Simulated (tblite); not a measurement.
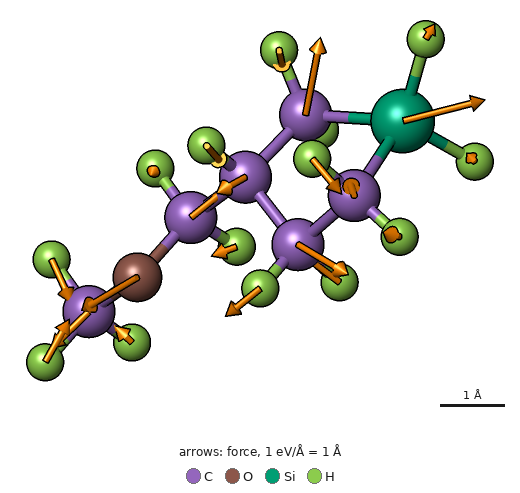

Starting geometry of C6H14OSi with the computed forces as orange arrows. A ball-and-stick model, seen from a free direction.

These are results of GFN2-xTB geometry optimisation, gas phase (tblite), not measurements. 

Question: Is this structure relaxed? If not, where do the atoms go?

Answer: It isn't relaxed: the largest force vector, on O atoms, is 1.36 eV/Å. The final displacements have little in common with the starting forces (cosine between the two patterns 0.18). An H atom moves most after the best rigid fit: 0.84 Å. By element the largest moves are H 0.84 Å, Si 0.32 Å, C 0.22 Å, O 0.18 Å. Near-neighbour distances that change, for instance: C–O 1.380 → 1.410 Å, C–Si 1.875 → 1.905 Å, C–H 1.123 → 1.095 Å, C–C 1.506 → 1.526 Å. Bond angles that change, for instance: H–C–H 115.2° → 106.8°, C–C–Si 96.3° → 104.3°, Si–C–H 106.7° → 114.5°. Among other motions, torsion angles change about C–Si by about 20°, C–Si by about 20°. Over 115 geometry steps the energy falls by 51.5 kJ/mol. The run took 1.6 s on 1 thread of Arm Neoverse N1, on a shared host.
